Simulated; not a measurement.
# Neighbours in GaCuSe₂, shell by shell

GaCuSe₂, tetragonal, space group P4̄m2 (No. 115), with a = 3.880 Å and c = 5.524 Å. This is the relaxed structure, by LDA.

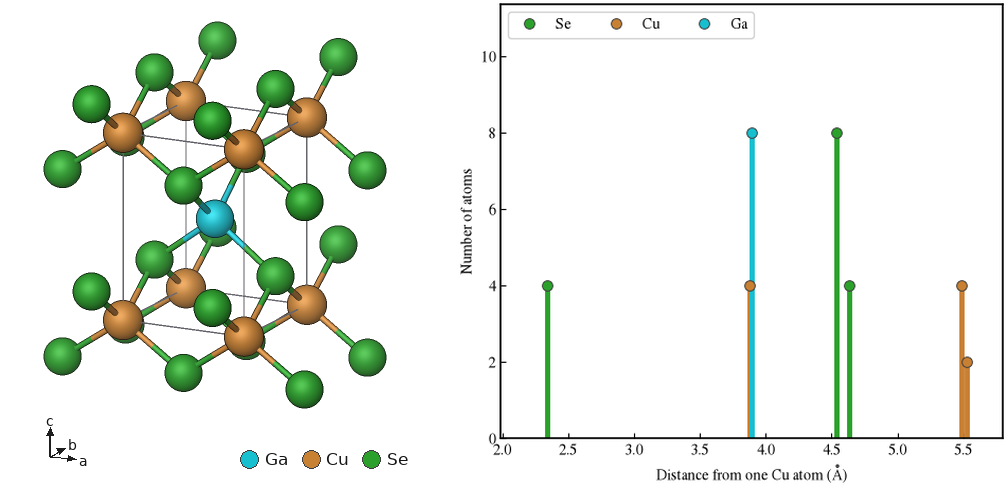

Counting outward from one Cu, the atoms come in shells: 4 Se at 2.34 Å, 4 Cu at 3.88 Å, 8 Ga at 3.89 Å and 8 Se at 4.53 Å. These are the distances at which a pair distribution function of the crystal peaks. The nearest other Cu atoms lie 3.88 Å away, 1.66 times as far as the first shell.

| distance (Å) | element | atoms |
| --- | --- | --- |
| 2.343 | Se | 4 |
| 3.880 | Cu | 4 |
| 3.893 | Ga | 8 |
| 4.533 | Se | 8 |
| 4.636 | Se | 4 |
| 5.487 | Cu | 4 |
| 5.524 | Cu | 2 |

This arrangement was built for the calculation; it isn't taken from a measured crystal.

Cost of the run (cell relaxation, LDA, GaCuSe2, 4 atoms, k-mesh 12×12×8, cutoff 420 eV): 43 s of wall time on 2 threads of Arm Neoverse V2, shared host.
